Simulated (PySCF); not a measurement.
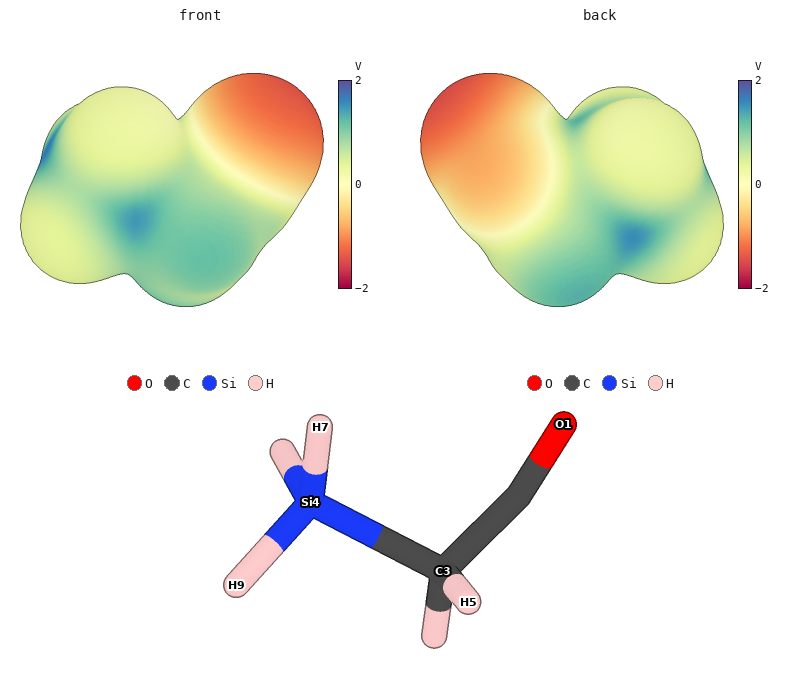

C2H5OSi (SMILES O=[C]C[SiH3]) (doublet). The electrostatic potential painted on the density surface at 0.002 e/bohr³, seen from the front and from behind; the colour scale runs from red (negative) to blue (positive). The bare structure is drawn below in the same view.

Geometry: GFN2-xTB.

Method: UKS B3LYP, pcH-1 on C H O Si, non-relativistic, mean-field spin-orbit, GIAO in PySCF 2.14.0, density-fitted response routines.

```yaml
atoms:
  - { symbol: O, position_ang: [1.3578, 1.8663, -0.8951] }
  - { symbol: C, position_ang: [1.2914, 0.6723, -0.8833] }
  - { symbol: C, position_ang: [0.8132, -0.2860, 0.1043] }
  - { symbol: Si, position_ang: [-1.1120, -0.2271, 0.1602] }
  - { symbol: H, position_ang: [1.1959, -0.0305, 1.0974] }
  - { symbol: H, position_ang: [1.1374, -1.2960, -0.1447] }
  - { symbol: H, position_ang: [-1.5277, 1.0632, 0.7007] }
  - { symbol: H, position_ang: [-1.6202, -0.4269, -1.1959] }
  - { symbol: H, position_ang: [-1.5222, -1.3294, 1.0311] }
```

**Where is the surface potential most negative and most positive?**

The most negative region (about −1.4 V) lies over O1, the most positive (about +1.5 V) over Si4. O1 is a likely acceptor of a hydrogen bond.

Time and hardware: the PySCF run behind this (9 atoms in its input) took 15 s of wall time on one thread of Arm Neoverse V1, with a peak memory of 0.62 GiB. The host was shared with other jobs, which can slow a run.
